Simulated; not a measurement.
# A GaAs/AlAs heterostructure: alignment and tunnelling, part 2 of 4

Wanted: offsets, T(E) and decay with thickness for GaAs/AlAs. The lead is GaAs zinc blende(001) and the layer set into it AlAs zinc blende(001), on a common net of side 4.052 Å (-0.3 % and +0.0 % against typed lattice constants near PBE's). Layer spacings come from each crystal relaxed along the normal on that net, and the joins take bond lengths estimated from both crystals. The first steps treat the bulk crystals alone. PBEsol has lattice constants of its own, so the true strain differs. A measured valence offset exists (0.57 eV, GaAs higher) and is compared at the end.

PBEsol DFT, plane waves, PAW files (the session's first sound run).

So far. Step 3 (The bulk crystal and its band edges, strain -0.0034 …): The searched edges give 0.236 eV, as on the mesh.

## (4) Relaxing along the normal, strain 0.0001, crystal AlAs zinc blende(001)

System of this step: AlAs. The structure is cubic, space group F-43m (No. 216). The conventional cell has a = 5.730 Å, b = 5.730 Å, c = 5.730 Å, α = 90.00°, β = 90.00°, γ = 90.00°. Al has 4 As at 2.48 Å nearest. Nearest to As lie 4 Al at 2.48 Å. Farther neighbours are not listed.

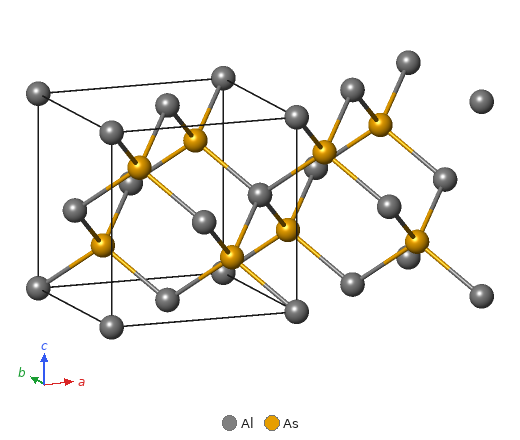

The cell of this step (aluminium grey, arsenic orange). Bonds to atoms that aren't drawn are left out. 2×1×1 conventional cells are drawn. Some periodic images of atoms are drawn too.

The crystal is held to the common net and relaxed along the normal.

Contents of input.yaml:

```yaml
crystal:
  lattice:
    - [4.052, 0.0, 0.0]
    - [0.0, 4.052, 0.0]
    - [0.0, 0.0, 5.7297246517]
  atoms:
    - { symbol: Al, position: [0.0, 0.0, 0.0] }
    - { symbol: As, position: [0.5, 0.0, 0.25] }
    - { symbol: Al, position: [0.5, 0.5, 0.5] }
    - { symbol: As, position: [0.0, 0.5, 0.75] }
kpoints:
  mp_grid: { grid: [6, 6, 4] }
scf:
  occupations: { method: fixed }
  max_iter: 120
hamiltonian:
  xc: pbesol
output: {}
relax:
  f_tol: 0.01
  max_steps: 40
  cell: { fix: [a, b, angles] }
```

The run is started by

```sh
$ dft run input.yaml --threads 4 --pin off --max-ram 16384MiB --backend cpu --events-out ev --progress --plain --runs-dir out
```

Numbers of over 12 decimals in the logs are rounded to 6 here.

Log:

```text
[...]
Crystal: 4 atoms, lattice volume = 94.075 Å³
Basis set: ecut = 420 eV, 1875 PW (Γ), exchange–correlation on 60×60×80 points (8 copies of the dense FFT grid, shifted against one another)
Bands: 22, of which v1, the nominal top of the filled ones, is band 18 counted from 1 (17 counted from 0)
Symmetry: 16 space group operations
[...]
k-points: 30 of 144 (time reversal used)
[...]
SCF iter   1: F=—  HF=-10676.865572 eV  |F-HF|=—  |Δ(HF+E_count)|=         —  Δρ=2.76e-3  dr2=1.31e-2  ethr=1.77e-3  ⟨swp⟩=4.9  Hψ=2682  notcnv=0  defer=54
[...]
SCF iter   6: F=-10676.861642 eV  HF=-10676.861642 eV  |F-HF|=5.82e-8  |Δ(HF+E_count)|=   1.40e-7  Δρ=6.67e-6  dr2=3.04e-8  ethr=2.78e-10  ⟨swp⟩=4.7  Hψ=2442  notcnv=0
SCF 1 converged in 6 iterations: F = -10676.861642 eV  dr2 = 3.04e-8
[...]
relax step   1: F+E_penalty+E_count = -10676.86164217 eV  Δ(F+E_penalty+E_count) = +0.000e0 eV  max|allowed force component| = 7.373e-17 eV/Å  Δτ_max = 0.0000 Å  P = -1.981 GPa  Ω = 94.075 Å³  fix = [a, b, alpha, beta, gamma]  reactions: a -1.942, b -1.942 GPa  (6 SCF iters, dr2 threshold 1.00e-7 eV, accepted)
Crystal: 4 atoms, lattice volume = 92.258 Å³
Basis set: ecut = 420 eV, 1835 PW (Γ), exchange–correlation on 60×60×80 points (8 copies of the dense FFT grid, shifted against one another)
[...]
SCF iter   5: F=-10676.874186 eV  HF=-10676.874186 eV  |F-HF|=4.61e-8  |Δ(HF+E_count)|=   3.22e-6  Δρ=1.04e-5  dr2=1.00e-7  ethr=1.11e-9  ⟨swp⟩=3.0  Hψ=2589  notcnv=0
SCF 2 converged in 5 iterations: F = -10676.874186 eV  dr2 = 1.00e-7
relax step   2: F+E_penalty+E_count = -10676.87418592 eV  Δ(F+E_penalty+E_count) = -1.254e-2 eV  max|allowed force component| = 4.445e-17 eV/Å  Δτ_max = 0.0000 Å  P = -0.691 GPa  Ω = 92.258 Å³  energy of the carried Pulay correction = +2.960e-4 eV  fix = [a, b, alpha, beta, gamma]  reactions: a -0.990, b -0.990 GPa  (5 SCF iters, dr2 threshold 4.00e-7 eV, accepted)
Crystal: 4 atoms, lattice volume = 92.171 Å³
[...]
SCF iter   4: F=-10676.874225 eV  HF=-10676.874225 eV  |F-HF|=5.62e-9  |Δ(HF+E_count)|=   1.87e-8  Δρ=2.22e-6  dr2=5.66e-9  ethr=6.06e-11  ⟨swp⟩=4.0  Hψ=2281  notcnv=0
SCF 3 converged in 4 iterations: F = -10676.874225 eV  dr2 = 5.66e-9
relax step   3: F+E_penalty+E_count = -10676.87422510 eV  Δ(F+E_penalty+E_count) = -3.918e-5 eV  max|allowed force component| = 7.177e-17 eV/Å  Δτ_max = 0.0000 Å  P = -0.627 GPa  Ω = 92.171 Å³  energy of the carried Pulay correction = +3.102e-4 eV  fix = [a, b, alpha, beta, gamma]  reactions: a -0.942, b -0.942 GPa  (4 SCF iters, dr2 threshold 2.18e-8 eV, accepted)
[...]
SCF iter   5: F=-10676.873975 eV  HF=-10676.873975 eV  |F-HF|=0.00e0  |Δ(HF+E_count)|=  9.28e-11  Δρ=9.73e-8  dr2=8.74e-12  ethr=1.00e-12  ⟨swp⟩=4.0  Hψ=2106  notcnv=0
SCF 4 converged in 5 iterations: F = -10676.873975 eV  dr2 = 8.74e-12
relax step   4: F+E_penalty+E_count = -10676.87397543 eV  Δ(F+E_penalty+E_count) = +2.497e-4 eV  max|allowed force component| = 5.811e-17 eV/Å  Δτ_max = 0.0000 Å  P = -0.632 GPa  Ω = 92.171 Å³  fix = [a, b, alpha, beta, gamma]  reactions: a -0.944, b -0.944 GPa  stress off target by 7.12e-3 GPa on what of the cell is left free  SCF on the basis re-selected at this cell (its energy is not comparable with the rows above)  (5 SCF iters)
[...]
SCF converged after 5 iterations
Free energy (F): -10676.873975 eV
[...]
Internal energy: -10676.873975 eV  (E = F + TS)
E sigma→0 (E₀):  -10676.873975 eV
Fermi energy:    6.163654 eV
[...]
--- Stress (GPa, compression-positive) ---
       -0.943823       0.000000       0.000000
        0.000000      -0.943823       0.000000
        0.000000       0.000000      -0.007118
  P = ⅓ Tr σ = -0.6316 GPa (-6.316 kbar)
--- Relaxed structure (3 steps of the walk, 3 accepted, 1 SCFs on fresh bases) ---
[...]
cell:  # Å, volume = 92.1714 Å³
    - [4.052, 0, 0]
    - [0, 4.052, 0]
    - [0, 0, 5.613806]
  atoms:
    - { symbol: Al, position: [0, 0, 0] }
    - { symbol: As, position: [0.500000, 0, 0.250000] }
    - { symbol: Al, position: [0.500000, 0.500000, 0.500000] }
    - { symbol: As, position: [0, 0.500000, 0.75] }
```

The job ended after 5 s (4 threads of Arm Neoverse V1, shared host; peak memory 0.37 GiB).

The steps of the relaxation:

```csv
step,energy less that of the first step (eV),largest force component (eV/Å),pressure (GPa),volume (Å³)
1,0.0000,0.0000,-1.98,94.07
2,-0.0125,0.0000,-0.69,92.26
3,-0.0126,0.0000,-0.63,92.17
4*,-0.0123,0.0000,-0.63,92.17
```

Relaxation steps marked * repeat the geometry before them on a plane-wave basis chosen anew for their cell, so energy and pressure can jump there.

Forces are held to the 16 operations that the run works with; a distortion that breaks them can't arise in this run.

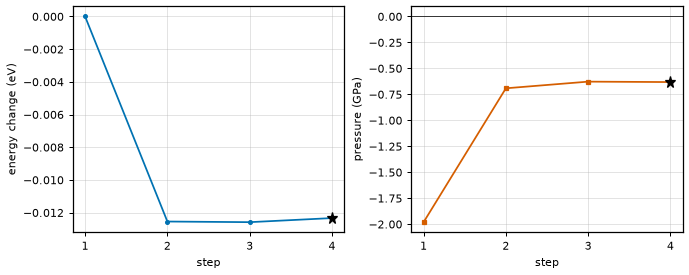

Energy and pressure along the relaxation. Stars mark steps on a basis chosen anew.

```csv
cell as run,before,after,change
a (Å),4.052,4.052,+0.0 %
b (Å),4.052,4.052,+0.0 %
c (Å),5.730,5.614,-2.0 %
volume (Å³/atom),23.52,23.04,-2.0 %
```

The relaxed structure:

```cif
data_structure
_symmetry_space_group_name_H-M 'P 1'
_symmetry_Int_Tables_number 1
_cell_length_a 4.0520
_cell_length_b 4.0520
_cell_length_c 5.6138
_cell_angle_alpha 90.000
_cell_angle_beta 90.000
_cell_angle_gamma 90.000
_cell_volume 92.17
loop_
_atom_site_label
_atom_site_type_symbol
_atom_site_fract_x
_atom_site_fract_y
_atom_site_fract_z
_atom_site_occupancy
Al1 Al 0.00000 0.00000 0.00000 1
As2 As 0.50000 0.00000 0.25000 1
Al3 Al 0.50000 0.50000 0.50000 1
As4 As 0.00000 0.50000 0.75000 1
```

This step gave:

```
free energy  : -10676.8740 eV
Fermi energy : 6.164 eV
pressure     : -0.6316 GPa
```

## (5) Band edges, strain 0.0001, crystal AlAs zinc blende(001)

The band edges of the next crystal.

input.yaml: that of step 4 with these lines changed.

```diff
@@ -4,3 +4,3 @@
     - [0.0, 4.052, 0.0]
-    - [0.0, 0.0, 5.7297246517]
+    - [0.0, 0.0, 5.6138062678]
   atoms:
@@ -12,2 +12,3 @@
   mp_grid: { grid: [6, 6, 4] }
+  band_path: { path: [VBM, CBM], npoints: 24 }
 scf:
@@ -17,6 +18,7 @@
   xc: pbesol
-output: {}
-relax:
-  f_tol: 0.01
-  max_steps: 40
-  cell: { fix: [a, b, angles] }
+output:
+  eigenvalues: true
+checkpoint:
+  write: AlAs.run
+  compress: false
+  write_wavefunctions: false
```

Log:

```text
[...]
Crystal: 4 atoms, lattice volume = 92.171 Å³
Basis set: ecut = 420 eV, 1835 PW (Γ)
Bands: 22, of which v1, the nominal top of the filled ones, is band 18 counted from 1 (17 counted from 0)
Symmetry: 16 space group operations
[...]
k-points: 30 of 144 (time reversal used)
[...]
SCF iter   1: F=—  HF=-10676.877650 eV  |F-HF|=—  |Δ(HF+E_count)|=         —  Δρ=2.71e-3  dr2=1.21e-2  ethr=1.77e-3  ⟨swp⟩=4.9  Hψ=2688  notcnv=0  defer=55
[...]
SCF iter   6: F=-10676.873934 eV  HF=-10676.873934 eV  |F-HF|=5.28e-8  |Δ(HF+E_count)|=   9.85e-8  Δρ=6.49e-6  dr2=2.74e-8  ethr=2.78e-10  ⟨swp⟩=5.0  Hψ=2727  notcnv=0
SCF 1 converged in 6 iterations: F = -10676.873934 eV  dr2 = 2.74e-8
[...]
SCF converged after 6 iterations
Free energy (F): -10676.873934 eV
[...]
Internal energy: -10676.873934 eV  (E = F + TS)
E sigma→0 (E₀):  -10676.873934 eV
Fermi energy:    6.163667 eV
[...]
--- Band table (eV; the first three rows and the last of 30) ---
  k-point 0: bands = [... 14 lower, 3.8665, 6.0680, 6.0680, 6.1637, 7.3938, 7.9339, 8.1993, 10.3256]
  k-point 1: bands = [... 14 lower, 4.0865, 4.7400, 5.5636, 5.5636, 7.7221, 8.6281, 9.4006, 9.6485]
  k-point 2: bands = [... 14 lower, 4.7092, 4.7092, 4.7092, 4.7092, 8.5506, 8.5506, 9.7660, 9.7660]
  k-point 29: bands = [... 14 lower, 2.9499, 2.9499, 3.3024, 3.3024, 10.4605, 10.4605, 11.7891, 11.7891]
```

Elapsed: 6.2 s, on 4 threads; peak memory 0.34 GiB.

Numbers from this step:

```yaml
free_energy: -10676.8739 eV
gap_on_the_k_mesh: 1.230 eV
gap_on_path: 1.230 eV, by band count; negative where bands overlap
```

Levels at VBM (eV): -5.35, -2.30, -2.30, -0.10, -0.10, 0.00, 1.23, 1.77, 2.04, 4.16.

The searched edges give 1.23 eV, as on the mesh.

## (6) T(E) of the stack, stack GaAs 12 / AlAs 2, barrier thickness 2.79 Å

This step: PBEsol DFT, plane waves, PAW files; ballistic transmission by layer matching, the first crystal as both leads.

System of this step: GaAs (12) / AlAs (2). The cell holds 14 atoms: 7 As, 6 Ga and 1 Al. Its edges and angles: a = 4.052 Å, b = 4.052 Å, c = 19.771 Å, α = 84.1°, β = 84.1°, γ = 90.0°. Regions: 0: GaAs, 12 atoms (6 As and 6 Ga); 1: AlAs, 2 atoms (1 As and 1 Al). The structure's axis is c.

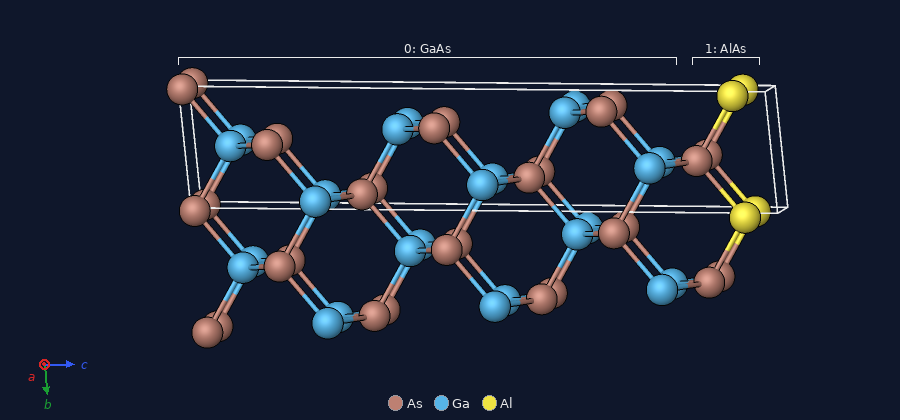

The cell of this step (arsenic pink, gallium blue, aluminium yellow). 2×2×1 cells are drawn. Some periodic images of atoms are drawn too.

The layer is set into the first crystal, whose middle serves as both leads. T(E) is solved over a window about the lead's gap, at the wavevectors (0, 0).

Contents of input.yaml:

```yaml
crystal:
  lattice:
    - [4.052, 0.0, 0.0]
    - [0.0, 4.052, 0.0]
    - [2.026, 2.026, 19.562188289]
  atoms:
    - { symbol: As, position: [0.5, 0.0, 0.0] }
    - { symbol: Ga, position: [0.4643118566, 0.4643118566, 0.0713762868] }
    - { symbol: As, position: [-0.0713762868, 0.4286237132, 0.1427525736] }
    - { symbol: Ga, position: [-0.1070644302, -0.1070644302, 0.2141288604] }
    - { symbol: As, position: [0.3572474264, -0.1427525736, 0.2855051472] }
    - { symbol: Ga, position: [0.321559283, 0.321559283, 0.356881434] }
    - { symbol: As, position: [-0.2141288604, 0.2858711396, 0.4282577208] }
    - { symbol: Ga, position: [-0.2498170038, -0.2498170038, 0.4996340076] }
    - { symbol: As, position: [0.2144948528, -0.2855051472, 0.5710102944] }
    - { symbol: Ga, position: [0.1788067094, 0.1788067094, 0.6423865812] }
    - { symbol: As, position: [-0.356881434, 0.143118566, 0.713762868] }
    - { symbol: Ga, position: [-0.3925695774, -0.3925695774, 0.7851391548] }
    - { symbol: As, position: [0.0714261619, -0.4285738381, 0.8571476763] }
    - { symbol: Al, position: [0.0355546237, 0.0355546237, 0.9288907526] }
kpoints:
  mp_grid: { grid: [6, 6, 1] }
scf:
  occupations: { method: fermi_dirac, width: 0.02585 }
  max_iter: 120
hamiltonian:
  xc: pbesol
output:
  eigenvalues: true
  transmission:
    leads: [[5, 7]]
    kpoints: [[0.0, 0.0]]
    e_range: [-1.62, 2.08]
    de: 0.05
  write_potential: true
  write_density: true
  volumetric_format: npy
```

Log:

```text
Warning: crystal.symmetry: narrowed to the stabiliser of the k-point mesh — unitary ops 4 → 1; excluded 3 operations that carry a point of the 6×6×1 mesh (shift [0, 0, 0]) off the mesh (the run samples exactly the mesh kpoints.mp_grid names, as under crystal.symmetry.detect: false, and its converged state has the mesh's symmetry, not the crystal's; ε∞, the Born charges and the force constants of a linear response (`dielectric:` by the response, `phonons.method: dfpt`) are averaged over those of the crystal's operations that the state keeps within a tolerance, where `mesh_tensors`, `unaveraged_element` or `gamma_mean_max_change_ev_ang2` stands beside them; [rest of the remark cut]
[...]
Crystal: 14 atoms, lattice volume = 321.186 Å³
Basis set: ecut = 420 eV, 6285 PW (Γ)
Bands: 112, of which v1, the nominal top of the filled ones, is band 93 counted from 1 (92 counted from 0)
Symmetry: 1 space group operations
k-points: 20 of 36 (time reversal used)
[...]
SCF iter   1: F=—  HF=-56679.517019 eV  |F-HF|=—  |Δ(HF+E_count)|=         —  Δρ=3.11e-3  dr2=5.26e-2  ethr=1.77e-3  ⟨swp⟩=6.0  Hψ=7956  notcnv=0  defer=11
[...]
SCF iter   8: F=-56679.494713 eV  HF=-56679.494713 eV  |F-HF|=5.15e-8  |Δ(HF+E_count)|=   9.32e-7  Δρ=4.58e-6  dr2=5.23e-8  ethr=5.38e-11  ⟨swp⟩=7.2  Hψ=8929  notcnv=0
SCF 1 converged in 8 iterations: F = -56679.494713 eV  dr2 = 5.23e-8
[...]
transmission: 4 of 25 steps passed
transmission: 12 of 25 steps passed
transmission: 20 of 25 steps passed
transmission: 25 of 25 steps passed
SCF converged after 8 iterations
Free energy (F): -56679.494713 eV
[...]
Internal energy: -56679.494708 eV  (E = F + TS)
E sigma→0 (E₀):  -56679.494710 eV
Entropy (-TS):   -0.000006 eV (-0.000 meV/atom)
Fermi energy:    7.895875 eV
[...]
--- Band table (eV; the first three rows and the last of 20) ---
  k-point 0: bands = [... 89 lower, 6.8180, 7.5628, 7.5630, 7.6768, 8.1143, 8.7834, 8.9035, 9.1923, ... 15 higher]
  k-point 1: bands = [... 89 lower, 6.9034, 7.0407, 7.1389, 7.4380, 9.1808, 9.2992, 9.3795, 9.4699, ... 15 higher]
  k-point 2: bands = [... 89 lower, 6.6372, 6.8148, 6.8195, 7.0208, 8.8048, 9.1390, 9.4153, 9.6944, ... 15 higher]
  k-point 19: bands = [... 89 lower, 4.9079, 4.9260, 5.0833, 5.0969, 9.0168, 9.2862, 9.3542, 9.5044, ... 15 higher]
--- Transmission ---
  basis      : 145 plane waves across, 25 finite elements along
  points     : 1, as listed
  energies   : 75 from -1.620000 to 2.080000 eV about the Fermi level, 0.050000 eV apart; the leads are filled to 0.000000 eV, and channels, transmission and decay are at -0.020000 eV
  crystal 0  : As1Ga1, at the sites [5, 7], period 2.7926 Å, over 16.76 Å; its Hamiltonian steps by up to 0.4 meV
    offset         : up to 0.0000 Å between an atom of the period and one for which it stands
    channels       : 0.000000e0 a spin
    conductance    : none, the energies end too early or step too widely for 300 K: set another output.transmission.e_range or a lower de, or, where they end at an eighth of basis.ecutwfc, a higher one
    slowest decay  : 0.0149 /Å at (0.0000, 0.0000)
  junction   : crystal 0 to crystal 0, 10.47 to 27.24 Å
    transmission   : 0.000000e0 a spin
[...]
```

Run time: 35 s. Hardware: 4 threads; peak memory 1.3 GiB.

Numbers from this step:

```yaml
free_energy: -56679.4947 eV
fermi_energy: 7.896 eV
potential_step_in_the_lower_lead: 0.4 meV
slowest_decay_in_the_lead_at_its_filling_level: 0.0149 Å⁻¹
```

One spin. The transmission, mean over the listed wavevectors by energy, zero at the Fermi level:

| energy (eV) | transmission, mean over the listed wavevectors |
| --- | --- |
| -1.620 | 2.83 |
| -1.420 | 2.83 |
| -1.220 | 2.82 |
| -1.020 | 2.80 |
| -0.820 | 2.77 |
| -0.620 | 2.70 |
| -0.420 | 2.46 |
| -0.220 | 0.922 |
| -0.020 | 0 |
| 0.180 | 0.882 |
| 0.380 | 0.924 |
| 0.580 | 0.931 |
| 0.630 | 0.931 |
| 0.780 | 0.916 |
| 0.980 | 1.17 |
| 1.180 | 1.80 |
| 1.380 | 2.37 |
| 1.580 | 2.45 |
| 1.730 | 2.47 |
| 1.780 | 2.46 |
| 1.980 | 2.37 |

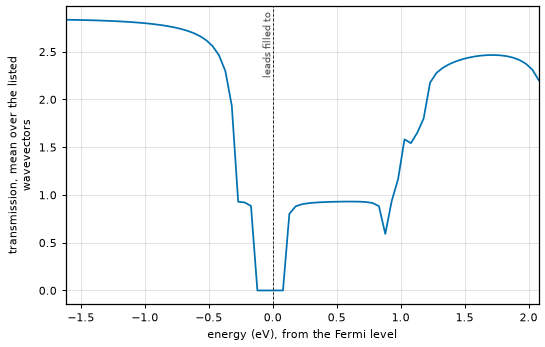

Transmission, mean over the listed wavevectors against energy.

Lower lead, k parallel (0, 0); values up to 1.5 1/Å, a degenerate pair printed once or twice; energies at which all values exceed this have no row. The Im kz of the slowest decaying states by energy, zero at the Fermi level:

```
energy (eV)  decay 1 (Å⁻¹)  decay 2 (Å⁻¹)  decay 3 (Å⁻¹)  decay 4 (Å⁻¹)
     -1.520          0.753           1.50              -              -
     -1.020          0.674           1.46              -              -
     -0.520          0.584           1.42              -              -
     -0.020         0.0149          0.146          0.146          0.478
      0.480          0.227          0.339           1.35              -
      0.980          0.261           1.31              -              -
      1.480          0.270           1.27              -              -
      1.980          0.261           1.23              -              -
```

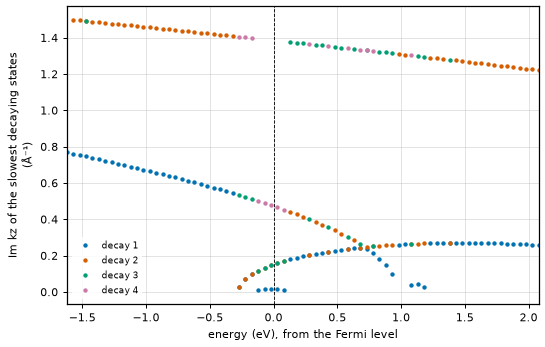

Im kz of the slowest decaying states, plotted against energy.

Lower lead, k parallel (0, 0). Table of Re kz of states that move upwards by energy, zero at the Fermi level:

```
energy (eV)  channel 1 (Å⁻¹)  channel 2 (Å⁻¹)  channel 3 (Å⁻¹)
    -1.5200           -0.434           -0.434           -0.191
    -1.2700           -0.369           -0.369           -0.159
    -1.0200           -0.303           -0.303           -0.126
    -0.7700           -0.235           -0.235          -0.0940
    -0.5200           -0.157           -0.157          -0.0616
    -0.2700          -0.0279                -                -
    -0.0200                -                -                -
     0.2300           0.0281                -                -
     0.4800           0.0620                -                -
     0.7300           0.0948                -                -
     0.9800           -0.897            0.128            0.998
     1.2300            -1.09           -0.692            0.161
     1.4800           -0.974           -0.586            0.196
     1.7300           -0.895           -0.501            0.233
     1.9800           -0.827           -0.422            0.276
```

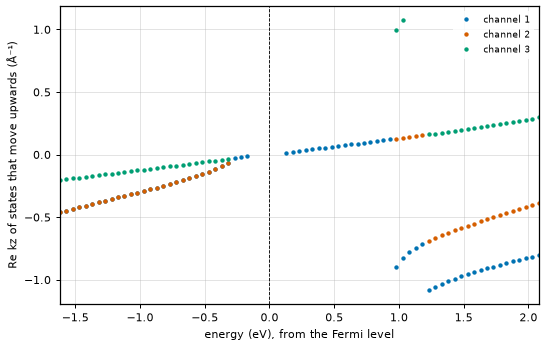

Re kz of states that move upwards, plotted against energy.

At the listed wavevectors the lead's channels close after -0.17 eV and open again at +0.13 eV (grid energies). At +0.33 eV, 0.2 eV over the upper of these grid energies, the mean transmission is 0.92, and at -0.37 eV it is 2.3. In the worse lead the potential repeats within 0.4 meV, which the program lets pass.

(Continued in part 3 of 4.)

[Logs are printed without paths, hosts, clocks, repeated set-up lines and the standing remarks that a program may print on its own settings, such as how far it seeks lower states.]

[Hosts, paths, dates, database ids (printed as entryN), source tags and the programs' standing remarks are cut or masked in the printed files.]
